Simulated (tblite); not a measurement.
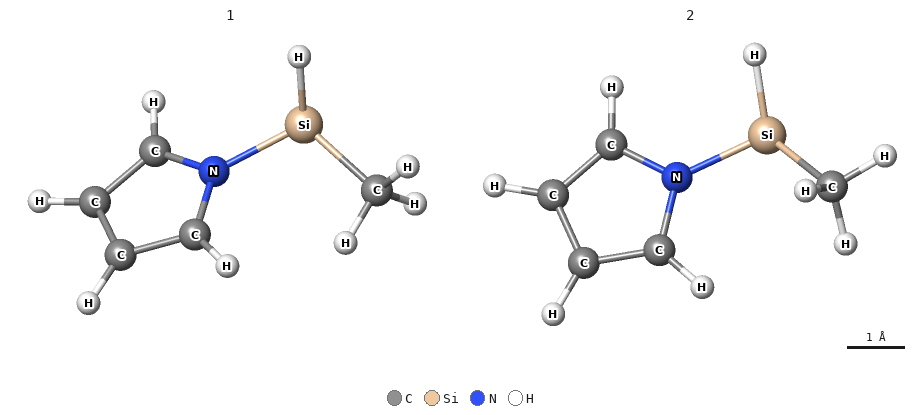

Two geometries of C$_{5}$H$_{8}$NSi (multiplicity 2), drawn at one scale. One is the start of a relaxation, the other its converged end. The picture is a ball-and-stick view, seen at a tilt.

All numbers below come from GFN2-xTB geometry optimisation, gas phase in tblite 0.8.0. 

Question: Which one is relaxed?

Answer: Structure 2 is the relaxed one. An H atom moves most after the best rigid fit: 1.32 Å. Largest moves by element: H 1.32 Å, C 0.49 Å, Si 0.33 Å, N 0.16 Å. Among the contacts that change: C–C 1.405 → 1.362 Å, C–Si 1.857 → 1.895 Å, N–Si 1.787 → 1.750 Å, C–H 1.116 → 1.086 Å. Bond angles that change, for instance: N–C–H 129.1° → 120.6°, C–C–H 123.0° → 129.9°, Si–C–H 105.5° → 112.3°. Among other motions, torsion angles change about C–Si by about 45°, N–Si by about 45°. Over 138 geometry steps the energy falls by 40.5 kJ/mol.

Timing: the GFN2-xTB geometry optimisation behind this (15 atoms in its input) took 0.66 s (wall time) on one thread of Arm Neoverse V2, with a peak memory of 0.18 GiB. The host was shared with other jobs.
